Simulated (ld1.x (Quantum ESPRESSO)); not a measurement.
## Pseudopotential generation, with input and output: Tb

Terbium (Tb, Z = 65), core [Kr] 4d10, reference valence 4f9 5s2 5p6 5d0 6s2 6p0, valence charge 19. Computed at this level: ultrasoft potential, PBE, scalar-relativistic, made with ld1.x (Quantum ESPRESSO) 7.5.

Key numbers:

- outcome: generated, but the overlap operator is not positive, so unusable
- configuration tests: test run stopped at test 1 of 7 (negative rho)
- lowest eigenvalue of the overlap operator S in a Bessel basis (separate test): -0.49 (p channel); it is negative, so in a basis up to 400 Ry S is not positive definite
- density cutoff estimated by the generator: 865 Ry
- range over which the phases arctan(r u′/u) at the test radius agree within 0.05 rad (a looser test near the poles than one of phase shifts): s: up to about 1.3 Ry; d: up to about 2.3 Ry; f: over the whole range computed; p: not judged
- hardware: 1 CPU thread, shared host
- wall time: 1.8 s

Remarks:

The scattering phases part by more than π/2 and stay apart in s from about 3.5 Ry: a level there is either far displaced or one that only the pseudo-atom has. The s and p channels couldn't be tested for ghost states or cutoffs, since the overlap operator isn't positive definite there.

Input:
```
 &input
   title='Tb', zed=65., rel=1, dft='PBE', iswitch=3,
   config='[Xe] 4f9 5d0 6s2 6p0',
   nld=4, rlderiv=4.35, eminld=-5.0, emaxld=5.0, deld=0.02
 /
 &inputp
   pseudotype=3, tm=.true., lloc=-1, rcloc=1.65,
   nlcc=.false.,
   which_augfun='PSQ', rmatch_augfun_nc=.true.,
   file_pseudopw='Tb.UPF', file_wfcaegen='ae.wfc', file_wfcncgen='nc.wfc', file_beta='beta', file_chi='chi', file_wfcusgen='us.wfc'
 /
8
5S  1  0   2.00   0.00  1.70  1.95  0.0
6S  2  0   2.00   0.00  1.70  1.95  0.0
5P  2  1   6.00   0.00  2.10  2.85  0.0
6P  3  1   0.00   0.00  2.10  2.85  0.0
5D  3  2   0.00   0.00  3.35  4.00  0.0
5D  3  2   0.00   0.80  3.35  4.00  0.0
4F  4  3   9.00   0.00  0.90  1.00  0.0
4F  4  3   0.00   0.50  0.90  1.00  0.0
 &test
   configts(1)='4f9 5s2 5p6 5d0 6s2 6p0'
 /
```

Input of the test run:
```
 &input
   title='Tb', zed=65., rel=1, dft='PBE', iswitch=2,
   config='[Xe] 4f9 5d0 6s2 6p0'
 /
 &test
   file_pseudo='Tb.UPF', nconf=8,
   configts(1)='4f9 5s2 5p6 5d0 6s2 6p0',
   configts(2)='4f9 5s2 5p6 5d0 6s1 6p0',
   configts(3)='4f9 5s2 5p6 5d0 6s0 6p0',
   configts(4)='4f8 5s2 5p6 5d0 6s0 6p0',
   configts(5)='4f9 5s2 5p6 5d0 6s1 6p1',
   configts(6)='4f8 5s2 5p6 5d1 6s2 6p0',
   configts(7)='4f9 5s2 5p6 5d0 6s0 6p2',
   configts(8)='4f9 5s2 5p6 5d1 6s1 6p0'
 /
```

Run as:
```bash
ld1.x < Tb.in > Tb.out
```

Output:
```
     Program LD1 v.7.5
     --------------------------- All-electron run ----------------------------

     Tb
     scalar relativistic calculation

     atomic number is 65.00
     dft =PBE   lsd =0 sic =0 latt =0  beta=0.20 tr2=1.0E-14
     Exchange-correlation= PBE
                           (   1   4   3   4   0   0   0)
     mesh =1263 r(mesh) =  99.54529 a.u. xmin = -7.00 dx = 0.01250
     1 Ry =  13.60569312 eV, c = 137.03599908

     n l     nl                  e(Ry)          e(Ha)          e(eV)
     1 0     1S 1( 2.00)     -3811.8057     -1905.9029    -51862.2592
     2 0     2S 1( 2.00)      -631.8709      -315.9354     -8597.0414
     2 1     2P 1( 6.00)      -561.4285      -280.7143     -7638.6239
     3 0     3S 1( 2.00)      -140.1452       -70.0726     -1906.7726
     3 1     3P 1( 6.00)      -118.4253       -59.2126     -1611.2582
     4 0     4S 1( 2.00)       -27.7556       -13.8778      -377.6348
     4 1     4P 1( 6.00)       -20.6065       -10.3033      -280.3658
     3 2     3D 1(10.00)       -90.1443       -45.0722     -1226.4764
     5 0     5S 1( 2.00)        -3.4900        -1.7450       -47.4834
     5 1     5P 1( 6.00)        -1.8249        -0.9125       -24.8292
     4 2     4D 1(10.00)       -10.7983        -5.3992      -146.9188
     4 3     4F 1( 9.00)        -0.2226        -0.1113        -3.0293
     5 2     5D 1( 0.00)        -0.0956        -0.0478        -1.3001
     6 0     6S 1( 2.00)        -0.2723        -0.1361        -3.7045
     6 1     6P 1( 0.00)        -0.0861        -0.0431        -1.1719

     final scf error:  9.3E-15 reached in  29 iterations

     Etot =  -23417.890058 Ry,  -11708.945029 Ha, -318616.625721 eV

     Ekin =   25206.987023 Ry,   12603.493512 Ha,  342958.529995 eV
     Encl =  -57232.422066 Ry,  -28616.211033 Ha, -778686.771319 eV
     Eh   =    9119.289929 Ry,    4559.644965 Ha,  124074.260275 eV
     Exc  =    -511.744945 Ry,    -255.872472 Ha,   -6962.644673 eV

     normalization and overlap integrals

     s(1S/1S) =  1.000000  <r> =   0.0215  <r2> =    0.0006  r(max) =   0.0136
     s(2S/2S) =  1.000000  <r> =   0.0915  <r2> =    0.0099  r(max) =   0.0772
     s(2P/2P) =  1.000000  <r> =   0.0809  <r2> =    0.0080  r(max) =   0.0632
     s(3S/3S) =  1.000000  <r> =   0.2393  <r2> =    0.0655  r(max) =   0.2205
     s(3P/3P) =  1.000000  <r> =   0.2381  <r2> =    0.0657  r(max) =   0.2150
     s(4S/4S) =  1.000000  <r> =   0.5414  <r2> =    0.3309  r(max) =   0.5031
     s(4P/4P) =  1.000000  <r> =   0.5736  <r2> =    0.3743  r(max) =   0.5289
     s(3D/3D) =  1.000000  <r> =   0.2165  <r2> =    0.0551  r(max) =   0.1761
     s(5S/5S) =  1.000000  <r> =   1.3267  <r2> =    1.9829  r(max) =   1.1772
     s(5P/5P) =  1.000000  <r> =   1.5733  <r2> =    2.8232  r(max) =   1.3507
     s(4D/4D) =  1.000000  <r> =   0.6238  <r2> =    0.4517  r(max) =   0.5491
     s(4F/4F) =  1.000000  <r> =   0.9101  <r2> =    1.1651  r(max) =   0.5561
     s(5D/5D) =  1.000000  <r> =   3.4626  <r2> =   15.4701  r(max) =   2.1183
     s(6S/6S) =  1.000000  <r> =   4.1636  <r2> =   19.7612  r(max) =   3.5364
     s(6P/6P) =  1.000000  <r> =   5.9742  <r2> =   41.2636  r(max) =   4.8337

     ------------------------ End of All-electron run ------------------------

     --------------------- Generating US pseudopotential ---------------------

      Generating local potential from pseudized AE potential:
      Matching radius rcloc =   1.6500

      Local pseudo, rcloc= 1.650 Estimated cut-off energy=     9.19 Ry
      Wfc-us  5S rcutus= 1.965  Estimated cut-off energy=    13.95 Ry
      Wfc-us  6S rcutus= 1.965  Estimated cut-off energy=    27.31 Ry
      Wfc-us  5P rcutus= 2.859  Estimated cut-off energy=    10.66 Ry
      Wfc-us  6P rcutus= 2.859  Estimated cut-off energy=    19.99 Ry
      Wfc-us  5D rcutus= 3.958  Estimated cut-off energy=     7.31 Ry
      Wfc-us  5D rcutus= 3.958  Estimated cut-off energy=     6.45 Ry
      Wfc-us  4F rcutus= 1.001  Estimated cut-off energy=   156.54 Ry
      Wfc-us  4F rcutus= 1.001  Estimated cut-off energy=   160.83 Ry

      Problem with multipole  5  2:  5  2 l3=  4      0.0000111

     Q pseudized with Bessel functions
     Expected ecutrho=     865.0913 due to l1=  3   l2=  3

     ------------------- End of pseudopotential generation -------------------

     --------------------------- All-electron run ----------------------------

     Tb
     scalar relativistic calculation

     atomic number is 65.00
     dft =PBE   lsd =0 sic =0 latt =0  beta=0.20 tr2=1.0E-14
     Exchange-correlation= PBE
                           (   1   4   3   4   0   0   0)
     mesh =1263 r(mesh) =  99.54529 a.u. xmin = -7.00 dx = 0.01250
     1 Ry =  13.60569312 eV, c = 137.03599908

     n l     nl                  e(Ry)          e(Ha)          e(eV)
     1 0     1S 1( 2.00)     -3811.8057     -1905.9029    -51862.2592
     2 0     2S 1( 2.00)      -631.8709      -315.9354     -8597.0414
     2 1     2P 1( 6.00)      -561.4285      -280.7143     -7638.6239
     3 0     3S 1( 2.00)      -140.1452       -70.0726     -1906.7726
     3 1     3P 1( 6.00)      -118.4253       -59.2126     -1611.2582
     4 0     4S 1( 2.00)       -27.7556       -13.8778      -377.6348
     4 1     4P 1( 6.00)       -20.6065       -10.3033      -280.3658
     3 2     3D 1(10.00)       -90.1443       -45.0722     -1226.4764
     5 0     5S 1( 2.00)        -3.4900        -1.7450       -47.4834
     5 1     5P 1( 6.00)        -1.8249        -0.9125       -24.8292
     4 2     4D 1(10.00)       -10.7983        -5.3992      -146.9188
     4 3     4F 1( 9.00)        -0.2226        -0.1113        -3.0293
     5 2     5D 1( 0.00)        -0.0956        -0.0478        -1.3001
     6 0     6S 1( 2.00)        -0.2723        -0.1361        -3.7045
     6 1     6P 1( 0.00)        -0.0861        -0.0431        -1.1719

     final scf error:  9.3E-15 reached in  29 iterations

     Etot =  -23417.890058 Ry,  -11708.945029 Ha, -318616.625721 eV

     Ekin =   25206.987023 Ry,   12603.493512 Ha,  342958.529995 eV
     Encl =  -57232.422066 Ry,  -28616.211033 Ha, -778686.771319 eV
     Eh   =    9119.289929 Ry,    4559.644965 Ha,  124074.260275 eV
     Exc  =    -511.744945 Ry,    -255.872472 Ha,   -6962.644673 eV

     normalization and overlap integrals

     s(1S/1S) =  1.000000  <r> =   0.0215  <r2> =    0.0006  r(max) =   0.0136
     s(2S/2S) =  1.000000  <r> =   0.0915  <r2> =    0.0099  r(max) =   0.0772
     s(2P/2P) =  1.000000  <r> =   0.0809  <r2> =    0.0080  r(max) =   0.0632
     s(3S/3S) =  1.000000  <r> =   0.2393  <r2> =    0.0655  r(max) =   0.2205
     s(3P/3P) =  1.000000  <r> =   0.2381  <r2> =    0.0657  r(max) =   0.2150
     s(4S/4S) =  1.000000  <r> =   0.5414  <r2> =    0.3309  r(max) =   0.5031
     s(4P/4P) =  1.000000  <r> =   0.5736  <r2> =    0.3743  r(max) =   0.5289
     s(3D/3D) =  1.000000  <r> =   0.2165  <r2> =    0.0551  r(max) =   0.1761
     s(5S/5S) =  1.000000  <r> =   1.3267  <r2> =    1.9829  r(max) =   1.1772
     s(5P/5P) =  1.000000  <r> =   1.5733  <r2> =    2.8232  r(max) =   1.3507
     s(4D/4D) =  1.000000  <r> =   0.6238  <r2> =    0.4517  r(max) =   0.5491
     s(4F/4F) =  1.000000  <r> =   0.9101  <r2> =    1.1651  r(max) =   0.5561
     s(5D/5D) =  1.000000  <r> =   3.4626  <r2> =   15.4701  r(max) =   2.1183
     s(6S/6S) =  1.000000  <r> =   4.1636  <r2> =   19.7612  r(max) =   3.5364
     s(6P/6P) =  1.000000  <r> =   5.9742  <r2> =   41.2636  r(max) =   4.8337

     ------------------------ End of All-electron run ------------------------

     Computing logarithmic derivative in   4.34655
     Computing logarithmic derivative in   4.34655
     Computing the partial wave expansion
     R is outside the sphere for l=    0 j= 0.00
     R is outside the sphere for l=    0 j= 0.00
     R is outside the sphere for l=    1 j= 0.00
     R is outside the sphere for l=    1 j= 0.00
     R is outside the sphere for l=    2 j= 0.00
     R is outside the sphere for l=    2 j= 0.00
     R is outside the sphere for l=    3 j= 0.00
     R is outside the sphere for l=    3 j= 0.00

     ---------------------- Testing the pseudopotential ----------------------

     Tb
     scalar relativistic calculation

     atomic number is 65.00   valence charge is 19.00
     dft =PBE   lsd =0 sic =0 latt =0  beta=0.20 tr2=1.0E-14
     mesh =1263 r(mesh) =  99.54529 xmin = -7.00 dx = 0.01250

     n l     nl             e AE (Ry)        e PS (Ry)    De AE-PS (Ry)
     4 3     4F   1( 9.00)       -0.22265       -0.22271        0.00006
     1 0     5S   1( 2.00)       -3.48997       -3.48990       -0.00006
     2 1     5P   1( 6.00)       -1.82491       -1.82486       -0.00005
     3 2     5D   1( 0.00)       -0.09556       -0.09555       -0.00001
     2 0     6S   1( 2.00)       -0.27228       -0.27227       -0.00001
     3 1     6P   1( 0.00)       -0.08613       -0.08612       -0.00001

     eps = 7.1E-16  iter = 15

     Etot =  -23417.890058 Ry,  -11708.945029 Ha, -318616.625721 eV
     Etotps =  -265.360902 Ry,    -132.680451 Ha,   -3610.418999 eV

     Ekin =     140.060038 Ry,      70.030019 Ha,    1905.613899 eV
     Encl =    -629.670206 Ry,    -314.835103 Ha,   -8567.099595 eV
     Ehrt =     253.566960 Ry,     126.783480 Ha,    3449.954244 eV
     Ecxc =     -29.000361 Ry,     -14.500181 Ha,    -394.570015 eV
     Epseu=      -0.317333 Ry,      -0.158666 Ha,      -4.317531 eV

     ---------------------- End of pseudopotential test ----------------------
```

Output of the test run (extracts):
```
     ---------------------- Testing the pseudopotential ----------------------

     Tb
     scalar relativistic calculation

     atomic number is 65.00   valence charge is 19.00
     dft =PBE   lsd =0 sic =0 latt =0  beta=0.20 tr2=1.0E-14
     mesh =1263 r(mesh) =  99.54529 xmin = -7.00 dx = 0.01250

     n l     nl             e AE (Ry)        e PS (Ry)    De AE-PS (Ry)
     4 3     4F   1( 9.00)       -0.22265       -0.22271        0.00006
     1 0     5S   1( 2.00)       -3.48997       -3.48990       -0.00006
     2 1     5P   1( 6.00)       -1.82491       -1.82486       -0.00005
     3 2     5D   1( 0.00)       -0.09556       -0.09555       -0.00001
     2 0     6S   1( 2.00)       -0.27228       -0.27227       -0.00001
     3 1     6P   1( 0.00)       -0.08613       -0.08612       -0.00001

     eps = 7.1E-16  iter = 15

     Etot =  -23417.890058 Ry,  -11708.945029 Ha, -318616.625721 eV
     Etotps =  -265.360902 Ry,    -132.680451 Ha,   -3610.418999 eV

     Ekin =     140.060038 Ry,      70.030019 Ha,    1905.613899 eV
     Encl =    -629.670206 Ry,    -314.835103 Ha,   -8567.099595 eV
     Ehrt =     253.566960 Ry,     126.783480 Ha,    3449.954244 eV
     Ecxc =     -29.000361 Ry,     -14.500181 Ha,    -394.570015 eV
     Epseu=      -0.317333 Ry,      -0.158666 Ha,      -4.317531 eV

     ---------------------- End of pseudopotential test ----------------------
```

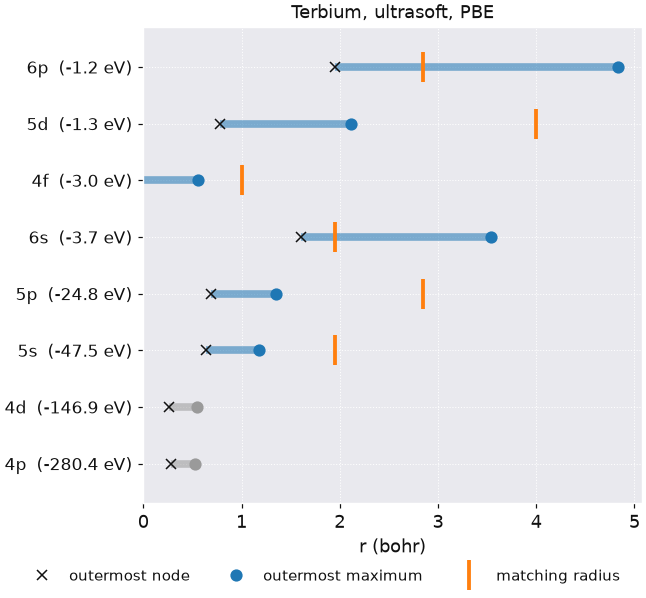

**Figure 1.** Outer shells of the all-electron reference atom: each bar runs from the outermost node (or the nucleus) to the outermost maximum of u(r); the tick is the radius chosen for the pseudo-wave. Shells without a tick have no pseudo-wave of their own. Levels, nodes and maxima are from ld1.x, scalar-relativistic.

- Radii against the shells: 5s: 1.95 bohr, outside the maximum; 5p: 2.85 bohr, outside the maximum; 6s: 1.95 bohr, between node and maximum; 4f: 1.00 bohr, outside the maximum; 5d: 4.00 bohr, outside the maximum; 6p: 2.85 bohr, between node and maximum. The s and p channels couldn't be tested for ghost states or cutoffs, since the overlap operator isn't positive definite there.

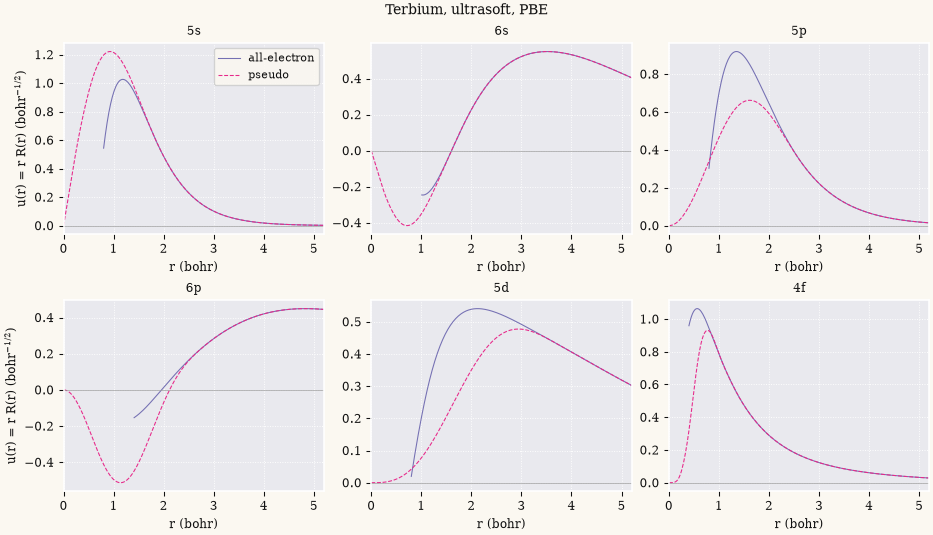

**Figure 2.** Pseudo-waves (dashed) against the all-electron radial functions (solid). The innermost oscillations of some all-electron curves aren't drawn. Reference configuration 4f9 5s2 5p6 5d0 6s2 6p0.

- Matching radii: 5s at 1.95 bohr; 6s at 1.95 bohr; 5p at 2.85 bohr; 6p at 2.85 bohr; 5d at 4.00 bohr; 4f at 1.00 bohr. The curves merge smoothly, so the plot gives these only roughly.
- Nodes of the pseudo-waves: 5s has no node; 6s has a node at about 1.6 bohr; 5p has no node; 6p has a node at about 2.1 bohr; 5d has no node; 4f has no node. A node in 6s and 6p is allowed, since a lower shell of the same l is also in the valence. The potential isn't sound: its overlap operator has a negative eigenvalue, -0.49.
